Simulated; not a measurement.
# Mn2C: from a guess to a relaxed structure, part 2 of 2

Where does this trial cell of Mn2C go when cell and atoms are let free?

DFT PBE, scalar-relativistic, plane waves, PAW. The steps go on from the part before.

## (4) Coarse relaxation, continued

The end of the coarse run is made exact in the group found at a tolerance of 0.06 Å and reduced to its primitive cell.

The input, input.yaml:

```yaml
crystal:
  lattice:
    - [3.4236968375, 0.0, 0.0]
    - [0.0, 3.4236968375, 0.0]
    - [0.0, 0.0, 2.5411858318]
  atoms:
    - { symbol: Mn, position: [0.0, 0.5, 0.5], spin: 2.1 }
    - { symbol: Mn, position: [0.5, 0.0, 0.5], spin: 2.1 }
    - { symbol: C, position: [0.0, 0.0, 0.0], spin: -0.16 }
basis:
  ecutwfc: 420
kpoints:
  mp_grid: { grid: [6, 6, 6] }
hamiltonian:
  xc: pbe
scf:
  occupations: { method: gaussian, width: 0.1 }
  lower_state_search: "off"
output:
  forces: true
  stress: true
  eigenvalues: true
  populations: true
magnetization:
  spin_polarized: true
relax:
  adjacent_minimum: "off"
  f_tol: 0.04
  max_steps: 70
  cell: { stress_tol: 0.4 }
```

On the command line:

```bash
$ dft run input.yaml --threads 1 --pin off --max-ram 2560MiB --backend cpu --events-out ev --progress --plain --runs-dir out
```

What it wrote, shortened:

```text
Warning: RAYON_NUM_THREADS=1 ignored (pool sized by the plan → 1); use --threads N
[...]
Pseudopotentials: kind: paw
Pseudopotential: Mn, paw, valence charge 15, recommended cutoff 420 eV (normal), Mn.paw
Pseudopotential: C, paw, valence charge 4, recommended cutoff 420 eV (normal), C.paw
Functional definition: PBE
[...]
Crystal: 3 atoms, lattice volume = 29.787 Å³
Basis set: ecut = 420 eV, 573 PW (Γ), exchange–correlation on 48×48×36 points (8 copies of the dense FFT grid, shifted against one another)
Bands: 24, of which v1, the nominal top of the filled ones, is band 17 counted from 1 (16 counted from 0)
Symmetry: 16 space group operations
Space group: P4/mmm (ITA 123), of the structure as read, at distance tolerance 3.1e-5 Å
Magnetic group: BNS 123.339 (UNI 999), of the structure as read, at distance tolerance 3.1e-5 Å
k-points: 40 of 216
[...]
Starting moments: Σ|m| = 4.36 μB on 3 of 3 sites
[...]
        0.000000       0.029389       0.000000
        0.000000       0.000000       0.022892
  P = ⅓ Tr σ = 0.0272 GPa (0.272 kbar)
--- Band table (eV; the first three rows and the last of 80) ---
[... band rows left out ...]
[...]
--- Relaxed structure (3 steps of the walk, 3 accepted, 1 SCFs on fresh bases) ---
  F+E_penalty+E_count = -8047.46808304 eV   max|allowed force component| = 3.471e-29 eV/Å   (the final SCF, on the basis selected at the relaxed cell)
  cell:  # Å, volume = 29.8764 Å³
    - [3.4223475866490523, 1.9941816737273489e-35, 0.0]
    - [1.9941816737273489e-35, 3.4223475866490523, 0.0]
    - [0.0, 0.0, 2.550817532966345]
  atoms:
    - { symbol: Mn, position: [-1.236026395973278e-36, 0.5000000000000001, 0.5] }
    - { symbol: Mn, position: [0.5000000000000001, 9.155751081283847e-39, 0.5] }
    - { symbol: C, position: [6.317468246085645e-37, -1.8311502162567089e-38, 0.0] }
--- Löwdin populations: 3 sites ---
  site symbol       q [e]    m [muB]
     0     Mn     14.4392     2.2458
     1     Mn     14.4392     2.2458
     2      C      4.8711    -0.2012
  spilling = 0.007367 (of n_electrons = 34.000000)
```

Wall time 16 s (1 thread of Intel Xeon Platinum 8488C (Sapphire Rapids), shared host); peak memory 0.39 GiB.

The steps of the relaxation:

```
step  E - E(step 1) (eV/cell)  largest force component (eV/Å)  pressure (GPa)  volume (Å³)
   1                   0.0000                          0.0000            0.69        29.79
   2                  -0.0005                          0.0000            0.31        29.84
   3                  -0.0006                          0.0000            0.02        29.88
   4                  -0.0007                          0.0000            0.03        29.88
```

Step 1 is the start. Step 4 repeats the geometry before it on a plane-wave basis chosen anew for that cell, so its energy need not be comparable with the rows above.

|  | before | after | change |
| --- | --- | --- | --- |
| a (Å) | 3.424 | 3.422 | 0.0 % |
| b (Å) | 3.424 | 3.422 | 0.0 % |
| c (Å) | 2.541 | 2.551 | +0.4 % |
| volume (Å³/atom) | 9.93 | 9.96 | +0.3 % |
| shortest distance (Å) | 2.132 | 2.134 | +0.1 % |
| space group (0.01 Å) | P4/mmm | P4/mmm | same |

The run keeps the 16 symmetry operations of the start, so it could not have lowered the symmetry.

By site:

```
atom  moment in the atom's sphere (μB)  Löwdin electrons
 Mn1                              1.99             14.44
 Mn2                              1.99             14.44
  C3                             -0.15              4.87
```

The Löwdin counts miss 0.25 of the 34 electrons, which the atomic orbitals do not span, so they are no charges.

## (5) Full relaxation

The end of the coarse run is made exact in the group found at a tolerance of 0.06 Å and reduced to its primitive cell.

The input, input.yaml:

```yaml
crystal:
  lattice:
    - [3.4223475866, 0.0, 0.0]
    - [0.0, 3.4223475866, 0.0]
    - [0.0, 0.0, 2.550817533]
  atoms:
    - { symbol: Mn, position: [0.0, 0.5, 0.5], spin: 2.19 }
    - { symbol: Mn, position: [0.5, 0.0, 0.5], spin: 2.19 }
    - { symbol: C, position: [0.0, 0.0, 0.0], spin: -0.16 }
basis:
  ecutwfc: 420
kpoints:
  mp_grid: { grid: [14, 14, 18] }
hamiltonian:
  xc: pbe
scf:
  occupations: { method: gaussian, width: 0.1 }
output:
  forces: true
  stress: true
  eigenvalues: true
  populations: true
  write_density: true
  write_potential: true
  elf: true
  volumetric_format: npy
magnetization:
  spin_polarized: true
relax:
  adjacent_minimum: "off"
  f_tol: 0.01
  max_steps: 80
  cell: { stress_tol: 0.05 }
```

On the command line:

```bash
$ dft run input.yaml --threads 1 --pin off --max-ram 2560MiB --backend cpu --events-out ev --progress --plain --runs-dir out
```

What it wrote, shortened:

```text
Warning: RAYON_NUM_THREADS=1 ignored (pool sized by the plan → 1); use --threads N
[...]
[... 4 set-up lines as earlier in the session ...]
[...]
Crystal: 3 atoms, lattice volume = 29.876 Å³
Basis set: ecut = 420 eV, 573 PW (Γ), exchange–correlation on 48×48×36 points (8 copies of the dense FFT grid, shifted against one another)
Bands: 24, of which v1, the nominal top of the filled ones, is band 17 counted from 1 (16 counted from 0)
[... 2 set-up lines as earlier in the session ...]
Magnetic group: BNS 123.339 (UNI 999), of the structure as read, at distance tolerance 3.1e-5 Å
k-points: 360 of 3528
[...]
Starting moments: Σ|m| = 4.54 μB on 3 of 3 sites
[...]
       -0.000000      -0.019267       0.000000
        0.000000       0.000000      -0.012778
  P = ⅓ Tr σ = -0.0171 GPa (-0.171 kbar)
--- Band table (eV; the first three rows and the last of 720) ---
[... band rows left out ...]
[...]
--- Relaxed structure (3 steps of the walk, 3 accepted, 1 SCFs on fresh bases) ---
  F+E_penalty+E_count = -8047.45549579 eV   max|allowed force component| = 9.046e-29 eV/Å   (the final SCF, on the basis selected at the relaxed cell)
  cell:  # Å, volume = 29.8195 Å³
    - [3.4237320170902845, -1.493555158918778e-35, 0.0]
    - [-1.493555158918778e-35, 3.4237320170902845, 0.0]
    - [0.0, 0.0, 2.5439080748755307]
  atoms:
    - { symbol: Mn, position: [9.15936071036827e-38, 0.49999999999999994, 0.5] }
    - { symbol: Mn, position: [0.49999999999999994, 1.1449200887960212e-38, 0.5] }
    - { symbol: C, position: [4.762867569391493e-37, -3.663744284147303e-38, 0.0] }
--- Löwdin populations: 3 sites ---
  site symbol       q [e]    m [muB]
     0     Mn     14.4426     2.2033
     1     Mn     14.4426     2.2033
     2      C      4.8645    -0.2082
  spilling = 0.007363 (of n_electrons = 34.000000)
```

It took 2.7 min on 1 thread of Intel Xeon Platinum 8488C (Sapphire Rapids), shared host; peak memory 0.74 GiB.

Step by step:

```
step  E - E(step 1) (eV/cell)  largest force component (eV/Å)  pressure (GPa)  volume (Å³)
   1                   0.0000                          0.0000           -0.39        29.88
   2                  -0.0003                          0.0000           -0.20        29.85
   3                  -0.0004                          0.0000           -0.01        29.82
   4                  -0.0003                          0.0000           -0.02        29.82
```

Step 1 is the start. Step 4 repeats the geometry before it on a plane-wave basis chosen anew for that cell, so its energy need not be comparable with the rows above.

|  | before | after | change |
| --- | --- | --- | --- |
| a (Å) | 3.422 | 3.424 | 0.0 % |
| b (Å) | 3.422 | 3.424 | 0.0 % |
| c (Å) | 2.551 | 2.544 | -0.3 % |
| volume (Å³/atom) | 9.96 | 9.94 | -0.2 % |
| shortest distance (Å) | 2.134 | 2.133 | -0.1 % |
| space group (0.01 Å) | P4/mmm | P4/mmm | same |

The run keeps the 16 symmetry operations of the start, so it could not have lowered the symmetry.

By site:

```
atom  moment in the atom's sphere (μB)  Löwdin electrons
 Mn1                              1.96             14.44
 Mn2                              1.96             14.44
  C3                             -0.15              4.86
```

The Löwdin counts miss 0.25 of the 34 electrons, which the atomic orbitals do not span, so they are no charges.

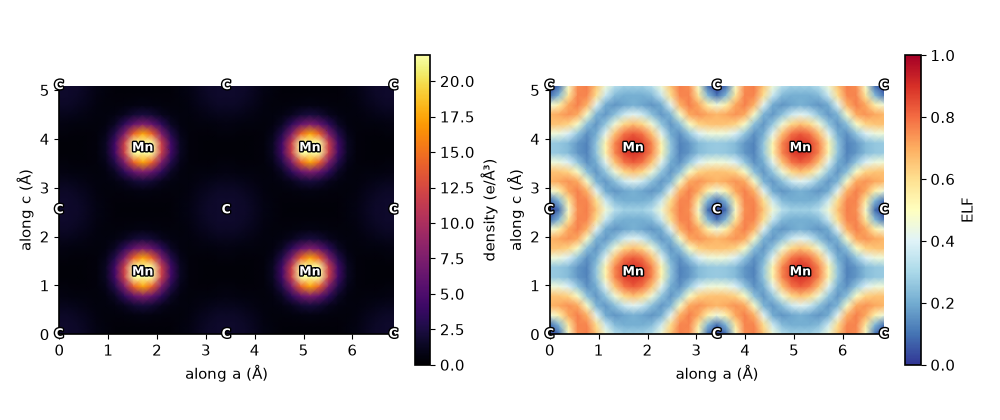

Density (left) and ELF (right) in a lattice plane of the grid's cell (edges 3.42 and 2.54 Å, at 0.000 of the third edge), which holds Mn and C. Only atoms in the plane are labelled; the density scale stops at 21.83 e/Å³. Both are smooth fields of the valence electrons: close to the nuclei they are not physical.

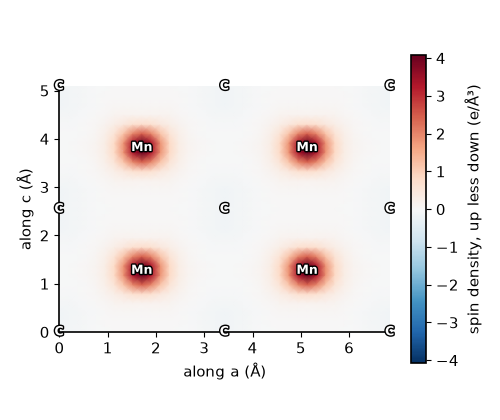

Spin density in a lattice plane of the grid's cell (edges 3.42 and 2.54 Å, at 0.000 of the third edge), which holds Mn and C.

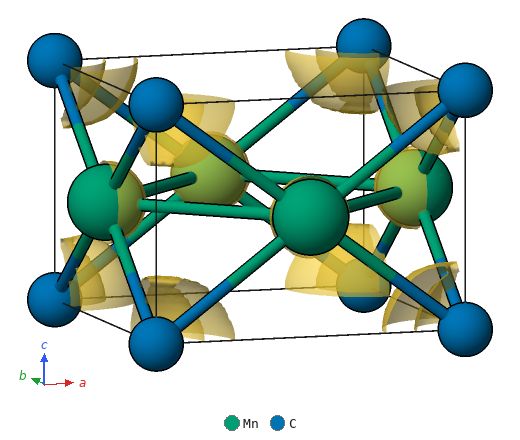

Surface of ELF = 0.71, drawn in one cell.

Outside the cores ELF peaks at 0.77 on the C–Mn line, 0.7 Å from C; 0.77 beside C, off the lines to its neighbours, 0.7 Å from C.

## (6) A run with other settings

The input, input.yaml:

```yaml
crystal:
  lattice:
    - [3.4237320171, 0.0, 0.0]
    - [0.0, 3.4237320171, 0.0]
    - [0.0, 0.0, 2.5439080749]
  atoms:
    - { symbol: Mn, position: [0.0, 0.5, 0.5], spin: 2.19 }
    - { symbol: Mn, position: [0.5, 0.0, 0.5], spin: 2.19 }
    - { symbol: C, position: [0.0, 0.0, 0.0], spin: -0.16 }
basis:
  ecutwfc: "20 eV"
kpoints:
  mp_grid: { grid: [14, 14, 18] }
hamiltonian:
  xc: pbe
scf:
  occupations: { method: gaussian, width: 0.1 }
  max_iter: 50
output:
  forces: true
  eigenvalues: true
  stress: true
magnetization:
  spin_polarized: true
```

On the command line:

```bash
$ dft run input.yaml --threads 1 --pin off --max-ram 2560MiB --backend cpu --events-out ev --progress --plain --runs-dir out
```

What it wrote:

```text
Error: inconsistent input (basis.ecutwfc, kpoints): the smallest per-k basis holds n_pw = 4 plane waves (k-point 59, counted from 0 among those solved) but the deck needs at least 20 band(s) per channel, and no run solves more bands than the smallest per-k basis has plane waves; raise basis.ecutwfc until the smallest per-k basis, which caps the automatic band count, holds at least 20 plane waves
```

Wall time 0.11 s (1 thread of Intel Xeon Platinum 8488C (Sapphire Rapids), shared host); peak memory 0.093 GiB.

## (7) Why it ended so

The run ended at the input check. The line that matters: «inconsistent input (basis.ecutwfc, kpoints): the smallest per-k basis holds n_pw = 4 plane waves (k-point 59, counted from 0 among those solved) but the deck needs at least 20 band(s) per channel ...»

Look at the input: basis.ecutwfc is 20 eV. The cutoff lies far under what these potentials need. At this value the smallest basis holds 4 plane waves, fewer than the 20 bands to be solved.

Fix: set basis.ecutwfc to 420.

## (8) What came out

The summary covers parts 1 to 2. Changes of volume or cell count from the first structure of part 1.

| quantity | value |
| --- | --- |
| symmetry at the end (tolerance 0.05 Å) | space group P4/mmm (No. 123) |
| conventional cell | a = 3.424 Å, b = 3.424 Å, c = 2.544 Å, α = 90.00°, β = 90.00°, γ = 90.00° |
| volume | 9.94 Å³/atom |
| energy over the elements | +0.40 eV/atom |
| gap on the mesh | none (metal) |
| total moment | 4.20 μB/cell |

The space group P4/mmm (No. 123) is kept, and the volume per atom shrinks by 15.9 % from the first guess. The formation energy is positive, so the separate elements lie lower. No finished test with a distortion of lower symmetry is shown, so the end may be a saddle point. Other magnetic orders were not searched.
